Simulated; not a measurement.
# Electrostatic potential of 1T-ZrSSe under 1T-MgCl₂

1T-ZrSSe under 1T-MgCl₂ between vacuum on both sides (PBE-D3(BJ), 18 × 18 k-points in the plane). The curve is the electrostatic potential energy of an electron, averaged over planes parallel to the surface; zero is the valence edge.

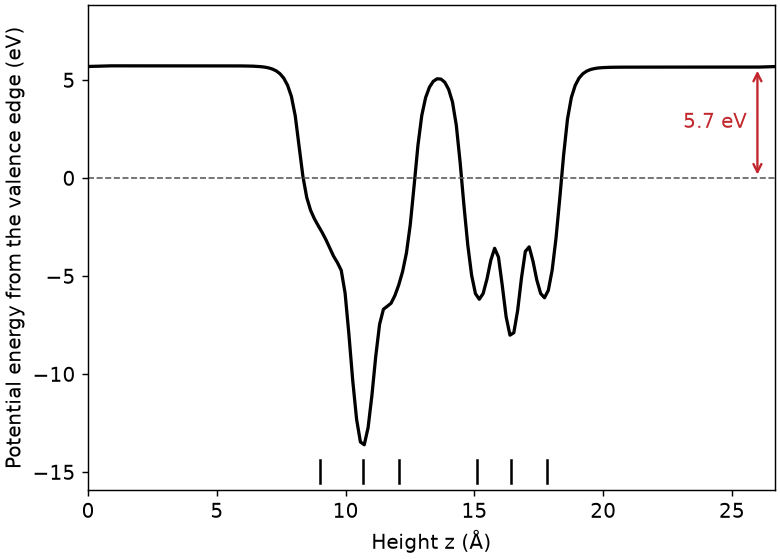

Away from the layers the potential is flat, and its height above the valence edge is the ionisation energy: 5.7 eV on both faces. The ticks at the foot mark the six atomic layers, 8.8 Å from the first to the last. Near the atoms the curve depends on how their cores are smoothed; only its flat parts count here. PBE puts the valence edge too high as a rule, so measured ionisation energies tend to be larger. Both sheets share one cell in the plane, so at least one of them is strained.

Values given without a source come from calculations.

Cost of the run (SCF, bands and DOS, PBE-D3(BJ), MgZrSeSCl2, 6 atoms, k-mesh 18×18×1, cutoff 420 eV): 77 s of wall time on 2 threads of Intel Xeon at 2.50GHz (Skylake/Cascade Lake), shared host.
